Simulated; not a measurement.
**LaSi: single-point calculation**

- system: LaSi (Pnma, 8 atoms in the cell)
- method: DFT, PBE, plane waves, PAW, no spin polarisation

The structure was built on a prototype by a generator; it need not be a known phase. Figures and captions count atoms from 1; the log counts them from 0 in places.

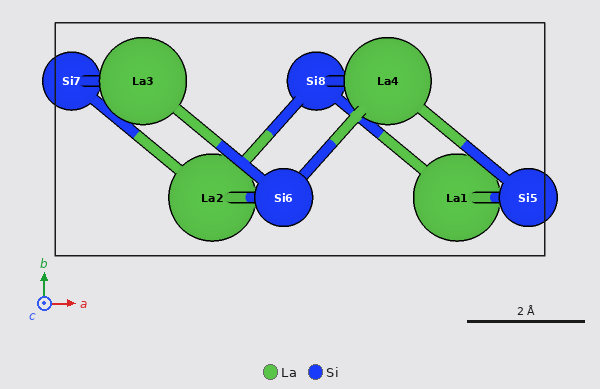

**Figure 1.** The structure as given in the input (ball-and-stick view of the cell of the calculation, along the c axis; atoms are numbered from 1 in the order of the input). Near neighbours in the crystal (not all of them lie inside the picture): La has 7 Si at 3.13 to 3.27 Å; Si has 7 La at 3.13 to 3.27 Å and 2 Si at 2.50 Å.

## Input file
```yaml
crystal:
  lattice:
    - [8.380677530055, 1.003651909449e-32, -3.075551197191e-17]
    - [5.380816242489e-33, 3.989149274058, -3.341010401852e-34]
    - [-2.268463876664e-17, -4.596440990736e-34, 6.020787347387]
  atoms:
    - { symbol: La, position: [0.8209187257802, 0.25, 0.1125470834686] }
    - { symbol: La, position: [0.3209187257802, 0.25, 0.3874529165314] }
    - { symbol: La, position: [0.1790812742198, 0.75, 0.8874529165314] }
    - { symbol: La, position: [0.6790812742198, 0.75, 0.6125470834686] }
    - { symbol: Si, position: [-0.03337109365943, 0.25, 0.6158408572603] }
    - { symbol: Si, position: [0.4666289063406, 0.25, 0.8841591427397] }
    - { symbol: Si, position: [1.033371093659, 0.75, 0.3841591427397] }
    - { symbol: Si, position: [0.5333710936594, 0.75, 0.1158408572603] }
basis:
  ecutwfc: 420
  ecutrho_ratio: 4
kpoints:
  mp_grid: { grid: [4, 6, 4] }
hamiltonian:
  xc: pbe
scf:
  occupations: { method: gaussian, width: 0.15 }
  mixing: { algorithm: msr1, beta: 0.5, ndim: 4 }
output:
  forces: true
  stress: true
```

Launched with:
```bash
dft run input.yaml --threads 8 --pin off --max-ram 12288MiB --backend cpu --events-out ev --progress --plain --runs-dir out
```

## Log
```
Engine: dft, aarch64-unknown-linux-gnu
Pseudopotentials: kind: paw
Pseudopotential: La, paw, valence charge 11, recommended cutoff 420 eV (normal), La.paw
Pseudopotential: Si, paw, valence charge 4, recommended cutoff 420 eV (normal), Si.paw
Functional definition: PBE
  parameter kappa = 0.804
  parameter beta = 0.06672455060314922
  exchange = pbe_x(kappa = kappa, mu = beta*pi^2/3)
  correlation = pbe_c(beta = beta)
Crystal: 8 atoms, lattice volume = 201.286 Å³
Basis set: ecut = 420 eV, 3945 PW (Γ), exchange–correlation on 120×54×90 points (8 copies of the dense FFT grid, shifted against one another)
Bands: 38, of which v1, the nominal top of the filled ones, is band 30 counted from 1 (29 counted from 0)
Symmetry: 8 space group operations
Space group: Pnma (ITA 62), of the structure as read, at distance tolerance 5.9e-5 Å
k-points: 36 of 96
Non-local potential: La, projectors of the file, l = 0: 3, l = 1: 2, l = 2: 2, l = 3: 3
Non-local potential: Si, projectors of the file, l = 0: 2, l = 1: 2, l = 2: 2
PAW form: soft (Blöchl's): semilocal exchange-correlation on the pseudo side does not see the compensation charge
PAW one-centre angular grid: La, 590 points (default); XC on 64 Gauss nodes
PAW one-centre angular grid: Si, 110 points (default); XC on 64 Gauss nodes
Initial density: superposition of atomic densities (neutral atoms: chi_scale 0, normalization atom), corrected by the library's trained network
Initial wavefunctions: pseudopotential atomic-orbital guess
Functional: x = pbe(κ = 0.804, μ = 0.2195149727645171), c = pbe(β = 0.06672455060314922)
SCF iter   1: F=—  HF=-27549.548267 eV  |F-HF|=—  |Δ(HF+E_count)|=         —  Δρ=2.81e-3  dr2=1.96e-2  ethr=1.77e-3  ⟨swp⟩=5.9  Hψ=6637  notcnv=0
preconditioner: auto → Kerker (q_TF=auto, 2.230 Å⁻¹)  [metal: Δε(μ)=0.014 eV  Ē_g=10.413 eV  σ=0.150 eV  W_gap=0.05  n_scr=42 (ndim 4)  ℏωp=18.9 eV  f_vac=0.000  D(μ)=7.67/eV (n_scr^D=64)]
SCF iter   2: F=—  HF=-27549.543171 eV  |F-HF|=—  |Δ(HF+E_count)|=   5.10e-3  Δρ=1.62e-3  dr2=5.95e-3  ethr=3.26e-5  ⟨swp⟩=2.0  Hψ=2389  notcnv=0  defer=3
SCF iter   3: F=—  HF=-27549.543579 eV  |F-HF|=—  |Δ(HF+E_count)|=   4.08e-4  Δρ=2.92e-4  dr2=3.14e-4  ethr=9.92e-6  ⟨swp⟩=2.2  Hψ=2392  notcnv=0  defer=3
SCF iter   4: F=—  HF=-27549.543559 eV  |F-HF|=—  |Δ(HF+E_count)|=   1.98e-5  Δρ=1.06e-4  dr2=3.29e-5  ethr=5.23e-7  ⟨swp⟩=2.3  Hψ=1978  notcnv=0  defer=3
SCF iter   5: F=—  HF=-27549.543567 eV  |F-HF|=—  |Δ(HF+E_count)|=   7.20e-6  Δρ=1.99e-5  dr2=8.41e-7  ethr=5.48e-8  ⟨swp⟩=2.6  Hψ=2262  notcnv=0  defer=5
SCF iter   6: F=-27549.543567 eV  HF=-27549.543567 eV  |F-HF|=2.10e-9  |Δ(HF+E_count)|=   2.47e-7  Δρ=3.80e-6  dr2=3.76e-8  ethr=1.67e-10  ⟨swp⟩=4.9  Hψ=5486  notcnv=0
SCF 1 converged in 6 iterations: F = -27549.543567 eV  dr2 = 3.76e-8
  greatest PAW one-centre occupation: 0.972 electrons in one spin orbital (limit 2), on the La atom at site 3 (counted from 0), in its partial waves of l = 0
```

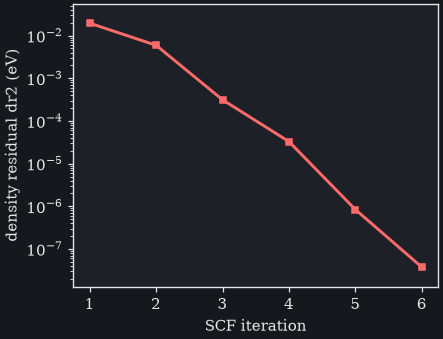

**Figure 2.** Convergence of the self-consistent field: density residual dr2 against the SCF iteration. The residual falls at every step.

```
SCF converged after 6 iterations
Free energy (F): -27549.543567 eV
Harris-Foulkes:  -27549.543567 eV  (|F-HF|=2.10e-9)
Internal energy: -27549.457498 eV  (E = F + TS)
E sigma→0 (E₀):  -27549.500532 eV
Entropy (-TS):   -0.086069 eV (-10.759 meV/atom)
Fermi energy:    10.889565 eV
--- Per-component energies (eV) ---
  E_band       = -87.813172
  E_kinetic    = 934.346713
  E_local      = -1311.234445  (includes V_loc(G=0)·N_el)
  E_nonlocal   = 482.183023
  E_hartree    = 425.434534
  E_xc         = -781.738738
  E_vxc        = -782.126453  (∫ρ·V_xc dr)
  E_paw        = -23714.738737  (= ΣΔE_a)
  E_vpaw       = -261.853021  (= ΣTr[D̂ρ^β])
  E_aug_tail   = 0.000026  (compensation charges beyond the density's cutoff)
  E_ewald      = -3583.709874
  E_smearing   = -0.086069  (= −TS)
  E_closure    = -0.000000  (closes the sum)
  Σ components = -27549.543567   (vs F -27549.543567, Δ=0.00e0)
--- Forces (eV/Å), atoms counted from 1 ---
  atom   1  La    -0.00439620    -0.00000000     0.00930131
  atom   2  La    -0.00439620     0.00000000    -0.00930131
  atom   3  La     0.00439620     0.00000000    -0.00930131
  atom   4  La     0.00439620     0.00000000     0.00930131
  atom   5  Si     0.00735521     0.00000000     0.00654260
  atom   6  Si     0.00735521    -0.00000000    -0.00654260
  atom   7  Si    -0.00735521    -0.00000000    -0.00654260
  atom   8  Si    -0.00735521     0.00000000     0.00654260
  max |Σ_I F_I| component: 4.34e-18 eV/Å
--- Stress (GPa, compression-positive) ---
        1.422198       0.000000      -0.000000
        0.000000       1.502283      -0.000000
       -0.000000      -0.000000       1.295178
  P = ⅓ Tr σ = 1.4066 GPa (14.066 kbar)
```

## Results in brief

```json
{"quantity": "outcome", "value": "converged"}
{"quantity": "space group (tolerance 0.01 Å)", "value": "Pnma (62)"}
{"quantity": "electrons treated", "value": "60"}
{"quantity": "free energy", "value": "−27549.5436 eV"}
{"quantity": "Fermi energy", "value": "10.890 eV"}
{"quantity": "pressure", "value": "1.41 GPa"}
{"quantity": "largest force (length of the vector)", "value": "0.010 eV/Å"}
{"quantity": "hardware", "value": "8 threads of Arm Neoverse V2, 24 GiB of memory available, shared host"}
{"quantity": "wall time", "value": "2.3 s (CPU time 17 s)"}
{"quantity": "peak memory", "value": "0.91 GiB"}
```

## Remarks

Settings chosen away from the usual ones: scf.occupations.method = "gaussian", scf.occupations.width = 0.15, scf.mixing.algorithm = "msr1", scf.mixing.beta = 0.5, scf.mixing.ndim = 4.
